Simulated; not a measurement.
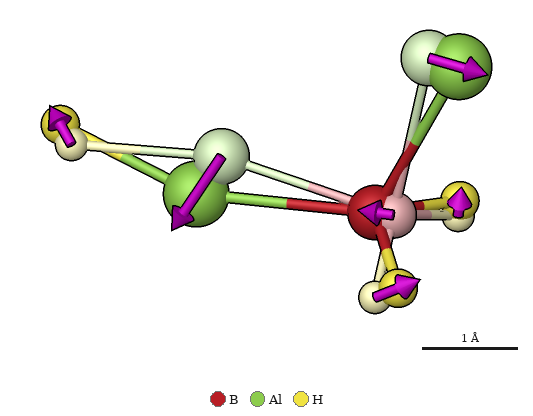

A relaxation of Al₂BH₃. The starting structure is drawn faded, the final one solid; purple arrows show the displacements, 2 times their true length. The two geometries are superimposed by the best rigid fit.

Style: ball-and-stick. Shown from a free direction.

The calculation used RKS PBE-D4/def2-SVP. Settings: force threshold 0.03 eV/Å; at most 250 steps.

Which element moves most?

Aluminium: up to 0.50 Å, against 0.29 Å for hydrogen.

Describe the change and its energy.

After 8 accepted moves (10 points after the start) the energy has fallen by 0.778 eV. The largest force component goes from 1.9 to 0.024 eV/Å. The line search rejected the trial steps at points 3, 8 of the run, counted from 0. An Al atom moves most after the best rigid fit: 0.50 Å. Largest moves by element: Al 0.50 Å, H 0.29 Å, B 0.21 Å. Among the contacts that change: Al–B 1.970 → 2.114 Å, B–H 1.150 → 1.237 Å, B–H 1.212 → 1.236 Å, Al–H 1.594 → 1.610 Å. Bond angles that change, for instance: Al–B–Al 92.0° → 118.9°, Al–B–H 109.9° → 89.0°, Al–B–H 108.5° → 89.9°.

Timing: the run behind this (6 atoms in its input) took 11 s (wall time) on 2 threads of Arm Neoverse V1. Command: `dft run in.yaml --threads 2 --pin off --events-out ev --progress --plain --max-ram 4352MiB`. The host was shared, so the time is rough. The program was a development build.
